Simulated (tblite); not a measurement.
# Run report: C3H10SSi2, geometry relaxation

C3H10SSi2, computed with GFN2-xTB geometry optimisation, gas phase (tblite 0.8.0).

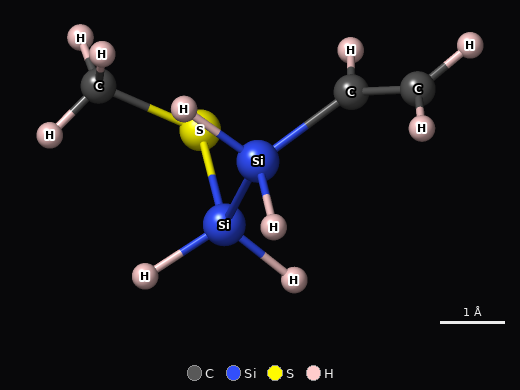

*The structure as given in the input (ball-and-stick view, seen at a tilt).*

## Input
```
{"job": {"xc": "GFN2-xTB", "basis": "xTB", "kind": "relax"}, "charge": 0, "multiplicity": 1}
C      2.973200     0.965200     1.258800
C      1.688300     0.787700     0.871100
Si     0.971500    -0.798700     0.290500
Si    -0.342700    -0.452000    -1.609000
S     -1.924900     0.955500    -1.215300
C     -3.076700     0.041800    -0.173100
H      3.303000     1.946000     1.598000
H      3.708400     0.174300     1.250400
H      1.001900     1.613000     0.921200
H      2.045000    -1.771900     0.002700
H      0.116900    -1.369400     1.370500
H      0.476400     0.059700    -2.722200
H     -0.986800    -1.731700    -2.016900
H     -3.428400    -0.856600    -0.682100
H     -3.935200     0.686200     0.059900
H     -2.597500    -0.240100     0.784000
```

The first line tells a small driver script what to run in tblite; the rest is the geometry in Å.

Run as:
```bash
OMP_NUM_THREADS=1 python <driver script> task.json out
```

## Output
```
step      E/eV     max force
  0    -494.77602    2.195
  1    -494.83896    1.648
  2    -494.86972    0.351
  3    -494.87840    0.304
  4    -494.89139    0.289
  5    -494.89844    0.215
  6    -494.90699    0.203
  7    -494.91350    0.273
  8    -494.91936    0.234
  9    -494.92312    0.175
 10    -494.92497    0.090
 11    -494.92590    0.081
 12    -494.92674    0.079
 13    -494.92766    0.122
 14    -494.92856    0.115
 15    -494.92913    0.065
 16    -494.92942    0.043
 17    -494.92964    0.061
 18    -494.92994    0.064
 19    -494.93029    0.060
 20    -494.93060    0.052
 21    -494.93082    0.037
 22    -494.93082    0.037
 23    -494.93093    0.031
 24    -494.93131    0.028
 25    -494.93139    0.030
 26    -494.93153    0.028
 27    -494.93166    0.036
 28    -494.93181    0.047
 29    -494.93206    0.044
 30    -494.93232    0.041
 31    -494.93251    0.034
 32    -494.93266    0.033
 33    -494.93283    0.039
 34    -494.93307    0.049
 35    -494.93339    0.054
 36    -494.93371    0.044
 37    -494.93396    0.031
 38    -494.93414    0.033
 39    -494.93431    0.041
 40    -494.93449    0.034
 41    -494.93471    0.046
 42    -494.93495    0.044
 43    -494.93516    0.040
 44    -494.93536    0.036
 45    -494.93555    0.044
 46    -494.93573    0.042
 47    -494.93588    0.028
 48    -494.93600    0.030
 49    -494.93610    0.030
 50    -494.93623    0.044
 51    -494.93639    0.041
 52    -494.93657    0.046
 53    -494.93678    0.053
 54    -494.93705    0.057
 55    -494.93741    0.072
 56    -494.93781    0.070
 57    -494.93810    0.041
 58    -494.93827    0.034
 59    -494.93842    0.052
 60    -494.93862    0.057
 61    -494.93884    0.042
 62    -494.93900    0.025
 63    -494.93909    0.025
 64    -494.93917    0.033
 65    -494.93927    0.035
 66    -494.93940    0.029
 67    -494.93951    0.028
 68    -494.93959    0.024
 69    -494.93966    0.020
 70    -494.93976    0.027
 71    -494.93989    0.028
 72    -494.94001    0.026
 73    -494.94010    0.028
 74    -494.94019    0.026
 75    -494.94031    0.033
 76    -494.94046    0.033
 77    -494.94056    0.024
 78    -494.94062    0.021
 79    -494.94066    0.018
 80    -494.94070    0.020
 81    -494.94074    0.017
 82    -494.94077    0.016
 83    -494.94079    0.015
 84    -494.94082    0.012
 85    -494.94085    0.017
 86    -494.94089    0.017
 87    -494.94092    0.011
 88    -494.94093    0.010
 89    -494.94094    0.010
 90    -494.94096    0.011
 91    -494.94098    0.011
 92    -494.94099    0.008
 93    -494.94101    0.008
 94    -494.94102    0.009
 95    -494.94103    0.015
 96    -494.94106    0.015
 97    -494.94109    0.015
 98    -494.94112    0.017
 99    -494.94116    0.016
100    -494.94119    0.014
101    -494.94122    0.012
102    -494.94124    0.011
103    -494.94127    0.014
104    -494.94131    0.016
105    -494.94136    0.017
106    -494.94140    0.014
107    -494.94144    0.014
108    -494.94147    0.013
109    -494.94150    0.016
110    -494.94153    0.014
111    -494.94155    0.011
112    -494.94158    0.012
113    -494.94161    0.017
114    -494.94165    0.021
115    -494.94170    0.018
116    -494.94174    0.011
117    -494.94177    0.013
118    -494.94180    0.012
119    -494.94182    0.013
120    -494.94183    0.010
121    -494.94185    0.010
122    -494.94186    0.008
123    -494.94187    0.009
124    -494.94188    0.006
125    -494.94189    0.005
126    -494.94189    0.005
127    -494.94189    0.005
128    -494.94190    0.005
129    -494.94190    0.006
130    -494.94190    0.005
131    -494.94190    0.004
132    -494.94191    0.002
```

## Trajectory as extended XYZ (Å, eV, eV/Å), 7 of the 12 frames kept, from step=0 to step=132
```
16
Properties=species:S:1:pos:R:3:forces:R:3 step=0 energy=-494.77602
C     2.9732    0.9652    1.2588   -1.4800   0.3640  -0.3140
C     1.6883    0.7877    0.8711    1.9850   0.4800   0.8050
Si    0.9715   -0.7987    0.2905   -0.5900  -1.1370  -0.3880
Si   -0.3427   -0.4520   -1.6090    0.3890  -0.6380   0.0950
S    -1.9249    0.9555   -1.2153    0.0270   0.3950  -0.3290
C    -3.0767    0.0418   -0.1731   -0.2090  -0.4020   0.8290
H     3.3030    1.9460    1.5980    0.0690  -0.3300  -0.0760
H     3.7084    0.1743    1.2504   -0.1810   0.0890  -0.0540
H     1.0019    1.6130    0.9212    0.0040   0.3750   0.0590
H     2.0450   -1.7719    0.0027   -0.1440   0.1040   0.0880
H     0.1169   -1.3694    1.3705    0.2150   0.0830  -0.1060
H     0.4764    0.0597   -2.7222   -0.4410   0.0500   0.1360
H    -0.9868   -1.7317   -2.0169    0.0610   0.4330  -0.0020
H    -3.4284   -0.8566   -0.6821    0.0740   0.1270   0.0160
H    -3.9352    0.6862    0.0599    0.3760  -0.1170  -0.2430
H    -2.5975   -0.2401    0.7840   -0.1540   0.1250  -0.5160
16
Properties=species:S:1:pos:R:3:forces:R:3 step=24 energy=-494.93131
C     2.9479    0.9799    1.2554   -0.0200  -0.0020  -0.0110
C     1.6839    0.7949    0.9077    0.0120   0.0050   0.0090
Si    0.9466   -0.8354    0.3185   -0.0160  -0.0050  -0.0040
Si   -0.3417   -0.4939   -1.5840    0.0090  -0.0170  -0.0100
S    -1.9110    0.9578   -1.2686   -0.0180   0.0090   0.0070
C    -3.0353    0.0267   -0.1818    0.0140  -0.0030  -0.0030
H     3.3272    1.9362    1.5818    0.0070   0.0140   0.0060
H     3.6667    0.1771    1.2300    0.0020  -0.0170  -0.0150
H     1.0133    1.6454    0.9547   -0.0180   0.0160   0.0050
H     2.0308   -1.7864    0.0491   -0.0030  -0.0070  -0.0070
H     0.1630   -1.3911    1.4376   -0.0200   0.0010   0.0010
H     0.3299    0.1130   -2.7278    0.0070  -0.0090   0.0090
H    -1.0432   -1.6918   -2.0613    0.0050   0.0240   0.0140
H    -3.3779   -0.8674   -0.6943    0.0080   0.0020   0.0050
H    -3.8779    0.6780    0.0282    0.0150  -0.0130  -0.0050
H    -2.5298   -0.2341    0.7432    0.0140   0.0020  -0.0020
16
Properties=species:S:1:pos:R:3:forces:R:3 step=48 energy=-494.93600
C     2.9248    0.9751    1.2259   -0.0030  -0.0040  -0.0090
C     1.6459    0.7961    0.9338    0.0100   0.0060   0.0030
Si    0.8959   -0.8269    0.3373    0.0190   0.0170   0.0160
Si   -0.3383   -0.4774   -1.5970    0.0040  -0.0040  -0.0120
S    -1.9032    0.9787   -1.2915   -0.0050   0.0010  -0.0080
C    -2.9711    0.0176   -0.1771   -0.0020  -0.0040   0.0070
H     3.3238    1.9244    1.5515   -0.0120  -0.0060   0.0020
H     3.6379    0.1698    1.1516    0.0070   0.0000  -0.0090
H     0.9781    1.6458    1.0267   -0.0120  -0.0110  -0.0010
H     1.9735   -1.7914    0.0887   -0.0100  -0.0080   0.0070
H     0.0793   -1.3652    1.4423   -0.0030   0.0020  -0.0120
H     0.3551    0.1052   -2.7378    0.0210   0.0180  -0.0080
H    -1.0546   -1.6651   -2.0738    0.0030  -0.0140  -0.0020
H    -3.2877   -0.8930   -0.6769   -0.0090  -0.0060   0.0050
H    -3.8347    0.6336    0.0491    0.0030   0.0090   0.0020
H    -2.4324   -0.2184    0.7356   -0.0100   0.0040   0.0180
16
Properties=species:S:1:pos:R:3:forces:R:3 step=72 energy=-494.94001
C     2.9061    0.9768    1.1821    0.0000   0.0020  -0.0220
C     1.6164    0.7776    0.9600   -0.0120  -0.0070   0.0220
Si    0.8541   -0.8325    0.3498   -0.0070  -0.0130  -0.0070
Si   -0.3101   -0.4765   -1.6281    0.0070   0.0110   0.0130
S    -1.9139    0.9421   -1.3425   -0.0010  -0.0050   0.0040
C    -2.9344    0.0218   -0.1487    0.0040  -0.0010  -0.0110
H     3.3010    1.9223    1.5225   -0.0060   0.0030   0.0030
H     3.6337    0.1960    1.0287   -0.0020  -0.0110  -0.0010
H     0.9339    1.6030    1.1297    0.0030   0.0170   0.0020
H     1.9094   -1.8331    0.1578   -0.0050  -0.0010   0.0040
H    -0.0291   -1.3299    1.4232    0.0260  -0.0020  -0.0030
H     0.4131    0.1562   -2.7238    0.0010   0.0080   0.0020
H    -0.9665   -1.6762   -2.1581   -0.0080  -0.0040   0.0000
H    -3.2482   -0.9176   -0.5940   -0.0080  -0.0050   0.0160
H    -3.8021    0.6364    0.0678    0.0100  -0.0010  -0.0100
H    -2.3710   -0.1575    0.7625   -0.0030   0.0070  -0.0120
16
Properties=species:S:1:pos:R:3:forces:R:3 step=84 energy=-494.94082
C     2.8981    0.9757    1.1660   -0.0040   0.0020  -0.0110
C     1.6042    0.7710    0.9745    0.0000   0.0010  -0.0010
Si    0.8421   -0.8377    0.3593    0.0050   0.0060   0.0010
Si   -0.3032   -0.4740   -1.6274   -0.0040  -0.0050  -0.0080
S    -1.9248    0.9269   -1.3682    0.0040   0.0100  -0.0040
C    -2.9283    0.0253   -0.1476   -0.0040   0.0020   0.0010
H     3.2944    1.9223    1.5021    0.0030  -0.0110   0.0040
H     3.6251    0.1980    0.9935   -0.0030   0.0050  -0.0010
H     0.9243    1.5951    1.1625   -0.0040  -0.0060   0.0000
H     1.8948   -1.8396    0.1630    0.0100   0.0000   0.0020
H    -0.0336   -1.3415    1.4336   -0.0040  -0.0040   0.0060
H     0.4347    0.1769   -2.7030   -0.0020  -0.0020   0.0020
H    -0.9407   -1.6755   -2.1783    0.0070   0.0030   0.0060
H    -3.2427   -0.9266   -0.5649    0.0040  -0.0030  -0.0010
H    -3.7968    0.6407    0.0616   -0.0080   0.0020   0.0010
H    -2.3553   -0.1279    0.7619   -0.0020   0.0000   0.0030
16
Properties=species:S:1:pos:R:3:forces:R:3 step=108 energy=-494.94147
C     2.8897    0.9777    1.1453   -0.0040   0.0000  -0.0040
C     1.5919    0.7626    0.9955    0.0080  -0.0030  -0.0010
Si    0.8410   -0.8459    0.3666    0.0040  -0.0030   0.0080
Si   -0.2971   -0.4766   -1.6224   -0.0090   0.0080   0.0040
S    -1.9128    0.9331   -1.3682   -0.0040  -0.0080   0.0010
C    -2.9263    0.0374   -0.1499    0.0050   0.0040   0.0000
H     3.2918    1.9200    1.4861   -0.0080   0.0000   0.0070
H     3.6157    0.2094    0.9323    0.0040   0.0050  -0.0020
H     0.9080    1.5734    1.2228    0.0030  -0.0080  -0.0020
H     1.9087   -1.8321    0.1678   -0.0020  -0.0020  -0.0010
H    -0.0359   -1.3698    1.4304    0.0020   0.0030   0.0040
H     0.4471    0.1713   -2.6949    0.0010   0.0000  -0.0050
H    -0.9359   -1.6771   -2.1727   -0.0030   0.0010   0.0000
H    -3.2057   -0.9329   -0.5503   -0.0010   0.0100   0.0040
H    -3.8143    0.6366    0.0227    0.0010  -0.0060  -0.0090
H    -2.3733   -0.0782    0.7777    0.0030  -0.0020  -0.0050
16
Properties=species:S:1:pos:R:3:forces:R:3 step=132 energy=-494.94191
C     2.8862    0.9855    1.1286   -0.0010   0.0000   0.0000
C     1.5892    0.7463    1.0140   -0.0010  -0.0010   0.0000
Si    0.8422   -0.8584    0.3718   -0.0020  -0.0010   0.0000
Si   -0.2946   -0.4785   -1.6171    0.0010   0.0000  -0.0010
S    -1.9051    0.9381   -1.3739    0.0010   0.0000  -0.0010
C    -2.9228    0.0498   -0.1545    0.0010   0.0010   0.0000
H     3.2771    1.9271    1.4838    0.0000   0.0000   0.0000
H     3.6225    0.2404    0.8725    0.0000   0.0010   0.0000
H     0.8975    1.5368    1.2843    0.0000   0.0000   0.0010
H     1.9080   -1.8452    0.1663    0.0000   0.0020   0.0000
H    -0.0357   -1.3849    1.4336    0.0010  -0.0010   0.0000
H     0.4549    0.1623   -2.6905    0.0010  -0.0010  -0.0020
H    -0.9413   -1.6758   -2.1657    0.0000   0.0000   0.0010
H    -3.1724   -0.9360   -0.5353   -0.0020   0.0010  -0.0010
H    -3.8277    0.6317   -0.0155    0.0000   0.0010   0.0020
H    -2.3856   -0.0303    0.7859    0.0000   0.0000   0.0010
```

## Summary

| quantity | value |
| --- | --- |
| outcome | converged |
| total energy | −494.9419 eV |
| hardware | 1 CPU thread, shared host |
| wall time | 0.88 s |
| peak memory | 0.18 GiB |

Hardware used: one thread of Intel Xeon Platinum 8581C. The machine was shared with other jobs.
